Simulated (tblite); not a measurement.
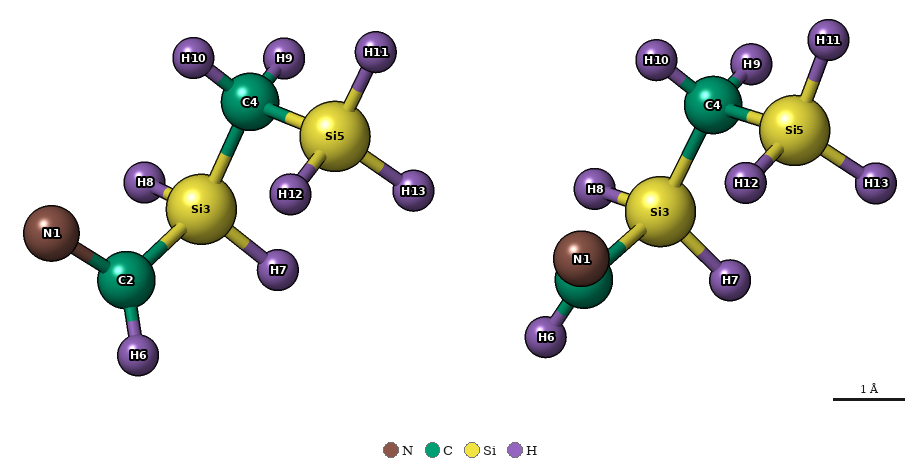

Two geometries of C2H8NSi2 (multiplicity 2), drawn at one scale. One is the start of a relaxation, the other its converged end. A ball-and-stick model, seen from a free direction.

These are results of tblite 0.8.0, GFN2-xTB geometry optimisation, gas phase, not measurements. 

Q: Which one is relaxed?

A: The right one is the relaxed one. N1 moves most after the best rigid fit: 1.15 Å. Largest moves by element: N 1.15 Å, H 0.99 Å, Si 0.17 Å, C 0.07 Å. Among the contacts that change: N1–C2 1.463 → 1.207 Å, C2–Si3 1.863 → 1.958 Å, C4–Si5 1.833 → 1.911 Å, Si3–C4 1.830 → 1.887 Å. Among the angles between lasting bonds that change: Si3–C2–H6 121.1° → 110.7°, Si3–C4–Si5 107.8° → 115.5°, N1–C2–H6 119.8° → 126.5°. Among other motions, groups turn about C2–Si3 by about 60°. After 124 geometry steps the energy has fallen by 1.855 eV.

Cost: the GFN2-xTB geometry optimisation behind this (13 atoms in its input) needed 1 s of wall time on one thread of Arm Neoverse N1, with a peak memory of 0.18 GiB. The host was shared, so the time is rough.
